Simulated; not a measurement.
# SnH2+ (doublet): trial inputs and their diagnosis at distance Sn1–H2 = 3.041 Å

2 inputs are run for SnH2+ (doublet) as typed; the log has to tell whether the result can be used and what must change.

The runs use an electronic-structure code, Gaussian basis; the settings change from run to run.

25 further runs of the same task are left out: 6 for a known fault of the program, 19 that didn't finish.

## (1) What is computed

The geometry derives from a PBE0/def2-TZVP stationary point (not a proven minimum). One bond is set to the value named and the two fragments are kept rigid. No spin-orbit coupling is included. Elements past krypton take def2 core potentials.

3 atoms, charge 1, spin multiplicity 2.

Atoms are counted from 1 here; the program's logs count them from 0.

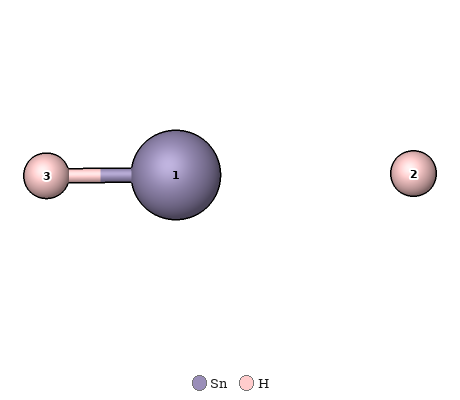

The structure; tin purple, hydrogen pink; atoms are numbered from 1 in the order of the file.

## (2) Input 1

in.yaml reads:

```yaml
crystal:
  periodic: [false, false, false]
  atoms:
    - {symbol: Sn, position_ang: [0.000000, 0.000000, 0.461867]}
    - {symbol: H, position_ang: [0.000000, 0.000000, -2.579133]}
    - {symbol: H, position_ang: [0.000000, 0.000000, 2.117267]}
basis:
  gaussian: {orbitals: def2-SVP, point_charges: [{charge: 0.50, position_ang: [3.191, 0.812, 0.771]}]}
total_charge: 1
magnetization: {spin_polarized: false, initial_magnetization: 1}
correlation: {method: bccd, electrons: all}
scf: {lower_state_search: off}
charge: 1
```

Launch:

```
$ dft run in.yaml --threads 1 --pin off --events-out ev --progress --plain --max-ram 2393MiB
```

Log:

```text
Error: YAML parse error: error: line 13 column 1: unknown field `charge`, expected one of crystal, accuracy, basis, kpoints, hamiltonian, magnetization, projection, total_charge, correlation, batch, efield, external_charges, scf, relax, neb, saddle, md, ramp, phonons, dielectric, real_time, elastic, magnetic_configurations, gw, evaluate, workflow, output, checkpoint, execution
  --> <input>:13:1
   |
11 | correlation: {method: bccd, electrons: all}
12 | scf: {lower_state_search: off}
13 | charge: 1
   | ^ unknown field `charge`, expected one of crystal, accuracy, basis, kpoints, hamiltonian, magnetization, projection, total_charge, correlation, batch, efield, external_charges, scf, relax, neb, saddle, md, ramp, phonons, dielectric, real_time, elastic, magnetic_configurations, gw, evaluate, workflow, output, checkpoint, execution
```

Wall time 0.03 s (1 thread of Intel Xeon Platinum 8488C, shared host).

Diagnosis: The run was refused. The input holds a key that the program doesn't read here. To mend it, remove it or spell it as the reference does.

## (3) Input 2

in.yaml reads:

```yaml
crystal:
  periodic: [false, false, false]
  atoms:
    - {symbol: Sn, position_ang: [0.000000, 0.000000, 0.461867]}
    - {symbol: H, position_ang: [0.000000, 0.000000, -2.579133]}
    - {symbol: H, position_ang: [0.000000, 0.000000, 2.117267]}
basis:
  gaussian: {orbitals: def2-SVP}
total_charge: 1
magnetization: {spin_polarized: true, initial_magnetization: 2}
correlation: {method: ccsd_t, electrons: all}
accuracy: high
```

Same command.

Log:

```text
Error: a molecule whose nuclei and cores have a total charge of 24 cannot have a net charge of 1 together with 2 unpaired electrons
```

It took 0.03 s on 1 thread of Intel Xeon Platinum 8488C, shared host.

Diagnosis: The run was refused. The number of unpaired electrons doesn't fit the electron count. To mend it, make charge and initial_magnetization agree.

## (4) How the runs ended

```tsv
input	level	ended	cause	time
1	BCCD on ROHF/def2-SVP	refused	the input holds a key that the program doesn't read here	0.03 s
2	CCSD(T) on UHF/def2-SVP	refused	the number of unpaired electrons doesn't fit the electron count	0.03 s
```

2 refused.
